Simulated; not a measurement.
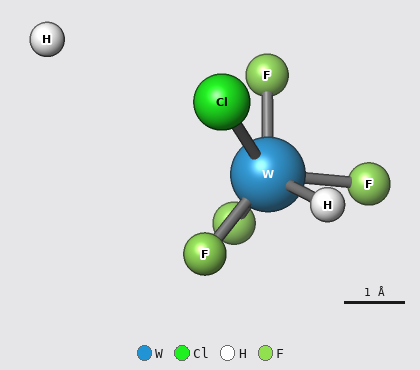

*The structure as given in the input (ball-and-stick view, seen at a tilt). Sticks mark near contacts.*

# WH2ClF4: nudged elastic band (part 1 of 2)

WH2ClF4, multiplicity 2, computed with UKS B3LYP-D4/def2-SVP.

The run did not end well. One setting was made poor on purpose. It belongs to a series of runs on one base structure; here: band between the two ends.

### Input
```yaml
crystal:
  periodic: [false, false, false]
  atoms:
    - { symbol: W, position_ang: [-0.083531, 0.004376, 0.00906] }
    - { symbol: Cl, position_ang: [1.041928, 0.180837, 2.011769] }
    - { symbol: H, position_ang: [1.442253, -0.609807, -0.37726] }
    - { symbol: F, position_ang: [-0.510025, 1.775951, 0.400131] }
    - { symbol: F, position_ang: [-1.789319, -0.303947, -0.696587] }
    - { symbol: F, position_ang: [-0.331612, -1.761145, 0.53134] }
    - { symbol: F, position_ang: [0.326913, 0.64442, -1.688769] }
    - { symbol: H, position_ang: [-0.226609, 0.069315, 4.910316] }
magnetization:
  spin_polarized: true
  initial_magnetization: 1
basis:
  gaussian: { orbitals: def2-SVP }
hamiltonian:
  xc: b3lyp
  dispersion: d4
neb:
  order_check: false
  images: 7
  f_tol: 0.05
  max_iterations: 6
  final_atoms:
    - { symbol: W, position_ang: [-0.28215582, 0.02334792, -0.2943145] }
    - { symbol: Cl, position_ang: [1.15775957, -0.05977433, 3.56201237] }
    - { symbol: H, position_ang: [1.22114985, 0.05645728, 0.4535926] }
    - { symbol: F, position_ang: [-0.87538168, 1.74895291, -0.4654846] }
    - { symbol: F, position_ang: [-1.12737127, -0.07321588, 1.42738954] }
    - { symbol: F, position_ang: [-0.7359007, -1.7272049, -0.59198145] }
    - { symbol: F, position_ang: [0.52884891, 0.11799982, -2.00102393] }
    - { symbol: H, position_ang: [-0.01695087, -0.08656283, 3.00980997] }
  initial_path:
    images:
      - { positions_ang: [[-0.083531, 0.004376, 0.00906], [1.041928, 0.180837, 2.011769], [1.442253, -0.609807, -0.37726], [-0.510025, 1.775951, 0.400131], [-1.789319, -0.303947, -0.696587], [-0.331612, -1.761145, 0.53134], [0.326913, 0.64442, -1.688769], [-0.226609, 0.069315, 4.910316]] }
      - { positions_ang: [[-0.06528083, 0.0039929, 0.00675123], [0.78971147, 0.13318078, 2.16868544], [1.50896336, -0.4621115, -0.29011468], [-0.37923516, 1.79513148, 0.30216981], [-1.80702093, -0.22136898, -0.51481953], [-0.25725775, -1.78260517, 0.3963459], [0.23491528, 0.48623881, -1.72905217], [-0.15479743, 0.04754168, 4.76003399]] }
      - { positions_ang: [[-0.04703066, 0.00360981, 0.00444246], [0.53749494, 0.08552455, 2.32560188], [1.57567372, -0.314416, -0.20296936], [-0.24844532, 1.81431195, 0.20420861], [-1.82472286, -0.13879096, -0.33305205], [-0.18290351, -1.80406534, 0.26135181], [0.14291755, 0.32805762, -1.76933534], [-0.08298587, 0.02576836, 4.60975199]] }
      - { positions_ang: [[-0.02878049, 0.00322671, 0.00213369], [0.28527842, 0.03786833, 2.48251833], [1.64238408, -0.1667205, -0.11582404], [-0.11765548, 1.83349243, 0.10624742], [-1.84242479, -0.05621293, -0.15128458], [-0.10854926, -1.8255255, 0.12635771], [0.05091983, 0.16987643, -1.80961851], [-0.0111743, 0.00399504, 4.45946998]] }
      - { positions_ang: [[-0.01053032, 0.00284361, -0.00017508], [0.03306189, -0.00978789, 2.63943477], [1.70909443, -0.019025, -0.02867872], [0.01313436, 1.8526729, 0.00828622], [-1.86012672, 0.02636509, 0.0304829], [-0.03419501, -1.84698567, -0.00863638], [-0.04107789, 0.01169524, -1.84990168], [0.06063726, -0.01777828, 4.30918797]] }
      - { positions_ang: [[-0.0784367, 0.00796969, -0.07370994], [0.31423631, -0.0222845, 2.87007917], [1.58710829, -0.00015443, 0.09188911], [-0.20899465, 1.8267429, -0.11015648], [-1.67693786, 0.00146985, 0.37970956], [-0.20962143, -1.81704048, -0.15447265], [0.10140381, 0.03827138, -1.88768224], [0.04124023, -0.03497441, 3.98434347]] }
      - { positions_ang: [[-0.14634307, 0.01309577, -0.14724479], [0.59541073, -0.03478111, 3.10072357], [1.46512214, 0.01871614, 0.21245694], [-0.43112366, 1.8008129, -0.22859919], [-1.49374899, -0.02342539, 0.72893622], [-0.38504785, -1.78709528, -0.30030892], [0.24388551, 0.06484753, -1.9254628], [0.02184319, -0.05217055, 3.65949897]] }
      - { positions_ang: [[-0.21424945, 0.01822184, -0.22077965], [0.87658515, -0.04727772, 3.33136797], [1.343136, 0.03758671, 0.33302477], [-0.65325267, 1.77488291, -0.34704189], [-1.31056013, -0.04832064, 1.07816288], [-0.56047428, -1.75715009, -0.44614518], [0.38636721, 0.09142368, -1.96324337], [0.00244616, -0.06936669, 3.33465447]] }
      - { positions_ang: [[-0.28215582, 0.02334792, -0.2943145], [1.15775957, -0.05977433, 3.56201237], [1.22114985, 0.05645728, 0.4535926], [-0.87538168, 1.74895291, -0.4654846], [-1.12737127, -0.07321588, 1.42738954], [-0.7359007, -1.7272049, -0.59198145], [0.52884891, 0.11799982, -2.00102393], [-0.01695087, -0.08656283, 3.00980997]] }
```

Launched with:
```bash
dft run input.yaml --threads 4 --pin off --max-ram 5120MiB --backend cpu --events-out ev --progress --plain --runs-dir out
```

### What the program printed
```
Engine: dft, aarch64-unknown-linux-gnu
Functional definition: B3LYP
  parameter a0 = 0.2
  parameter ax = 0.72
  parameter ac = 0.81
  exchange = (1 - a0 - ax)*slater_x + ax*b88_x + a0*exact_x
  correlation = (1 - ac)*vwn_rpa_c + ac*lyp_c
1192 factors; integrals over basis functions are off by at most 1.7e-4 eV
mean field evaluation 1: about -25228.6593 eV, gradient 5.4e1 eV
mean field evaluation 2: about -25125.6991 eV, gradient 1.8e2 eV
mean field evaluation 4: about -25239.0374 eV, gradient 1.0e1 eV
mean field evaluation 8: about -25239.4528 eV, gradient 3.9e-1 eV
mean field evaluation 16: about -25239.4535 eV, gradient 1.0e-3 eV
mean field -25239.45353497 eV, -927.5328094940 hartree, gradient 1.2e-5 eV, S^2 0.750058; 0 other end points of the search recorded, 0 dependent functions left out
the calculation of the forces begins
reference -25239.45389091 eV, -927.5328225745 hartree; 35, 34 occupied and 81, 82 virtual orbitals, 1192 factors
1195 factors; integrals over basis functions are off by at most 7.0e-4 eV
mean field evaluation 32: about -25241.4574 eV, gradient 2.2e-1 eV
mean field -25241.45766980 eV, -927.6064600906 hartree, gradient 2.7e-5 eV, S^2 0.753036; 4 other end points of the search recorded, 0 dependent functions left out
[... from here on the field's lines of each further geometry are left out, up to the last ...]
NEB iter   1: max|band force component| = 5.583e1 eV/Å  barrier→ = 11.2407 eV  barrier← = 13.1973 eV  Δτ_max = 0.2000 Å  (732 SCF iters)
NEB iter   2: max|band force component| = 8.701e0 eV/Å  barrier→ = 0.4215 eV  barrier← = 2.3781 eV  Δτ_max = 0.2000 Å  (375 SCF iters)
NEB iter   3: max|band force component| = 6.279e0 eV/Å  barrier→ = 0.4193 eV  barrier← = 2.3758 eV  Δτ_max = 0.2000 Å  (347 SCF iters)
NEB iter   4: max|band force component| = 2.342e0 eV/Å  barrier→ = 0.2714 eV  barrier← = 2.2280 eV  Δτ_max = 0.2000 Å  (361 SCF iters)
NEB iter   5: max|band force component| = 2.006e0 eV/Å  barrier→ = 0.1835 eV  barrier← = 2.1401 eV  Δτ_max = 0.2000 Å  (350 SCF iters)
the calculation of the forces begins
reference -25241.12862205 eV, -927.5943678089 hartree; 35, 34 occupied and 81, 82 virtual orbitals, 1196 factors
these checks for a lower state are left out or cut short: starts, cluster_reference, orbital_swaps, neighbouring_geometries, increment
1198 factors; integrals over basis functions are off by at most 9.3e-4 eV
mean field evaluation 672: about -25241.2804 eV, gradient 1.7e-5 eV
mean field -25241.28043190 eV, -927.5999467181 hartree, gradient 1.7e-5 eV, S^2 0.752184; 0 other end points of the search recorded, 0 dependent functions left out
the calculation of the forces begins
reference -25241.28074891 eV, -927.5999583679 hartree; 35, 34 occupied and 81, 82 virtual orbitals, 1198 factors
NEB iter   6: max|band force component| = 2.949e0 eV/Å  barrier→ = 0.1613 eV  barrier← = 2.1179 eV  Δτ_max = 0.1016 Å  (363 SCF iters)
```

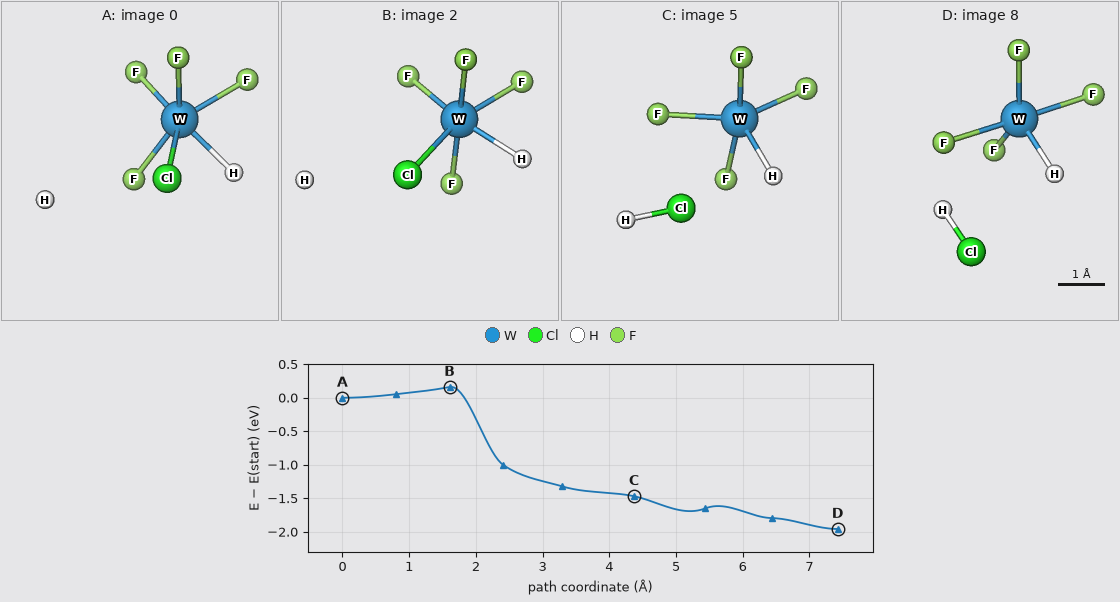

*Images of the last band (counted from 0; ball-and-stick, seen at a tilt) above the energy along the path; the line is a cubic interpolation that uses the forces.*

The highest image is number 2, 0.161 eV above the start and 2.118 eV above the end; the end lies 1.957 eV below the start. The path is 7.43 Å long. The band had not converged after 6 iterations.

Time and hardware: the B3LYP-D4/def2-SVP path search behind this (8 atoms in its input) lasted 3.3 min of wall time on 4 threads of Arm Neoverse V2, with a peak memory of 0.46 GiB. The host was shared with other jobs. The program was a development build.
